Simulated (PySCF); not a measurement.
Input

```
{"job": {"kind": "sp", "xc": "PBE0", "basis": "ma-def2-TZVP", "d3": "d3bj", "grid": 2}, "charge": 0, "multiplicity": 1}
O      0.517305     1.078173    -1.277745
C      0.411359     0.197017    -0.479216
O      1.224416    -0.837655    -0.333030
C     -0.755023     0.112237     0.535058
F     -1.480714     1.214009     0.488853
F     -1.534341    -0.927767     0.235754
F     -0.296172    -0.048661     1.773813
H      1.931591    -0.768919    -0.993225
```

Command:

```sh
OMP_NUM_THREADS=1 python redox_run.py task.json out
```

Geometry: PBE0-D3(BJ)/ma-def2-SVP.

Method: PySCF, DFT single point, gas phase, functional PBE0.

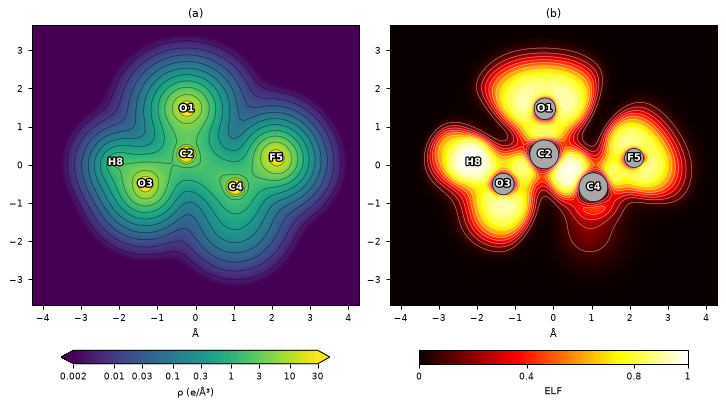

C$_{2}$HF$_{3}$O$_{2}$ (SMILES O=C(O)C(F)(F)F). (a) electron density; (b) ELF on the plane of atoms C2, O3 and H8. Grey discs cover the atomic cores in the ELF map.

Q: What does the map show?

A: The plane passes through O, C, F and H nuclei. C–O (1.19 Å): ρ at the midpoint is about 3.5 e/Å³; the ELF peaks at about 0.85 between the atoms: a multiple bond. C–F (1.32 Å): ρ is about 2.5 e/Å³ halfway; the ELF peaks at about 0.85 between the atoms, as expected for a shared but strongly polarised pair. C–C (1.55 Å): the density is about 1.8 e/Å³ at the midpoint; the ELF peaks at about 1 between the atoms (localised, covalent bonding). O–H (0.97 Å): ρ at the midpoint is about 3.8 e/Å³; the ELF climbs to about 1 towards the hydrogen, as it does in any bond to H (a covalent bond by its length). C–O (1.32 Å): ρ is about 2.6 e/Å³ halfway; the ELF peaks at about 0.90 between the atoms (a shared but strongly polarised pair). The ELF also peaks beside O3, F5 and O1, away from the bonds: lone-pair regions.

Time and hardware: the PySCF run behind this (8 atoms in its input) took 14 s (wall time) on one thread of Arm Neoverse V1, with a peak memory of 0.7 GiB. The host was shared with other jobs, which can slow a run.
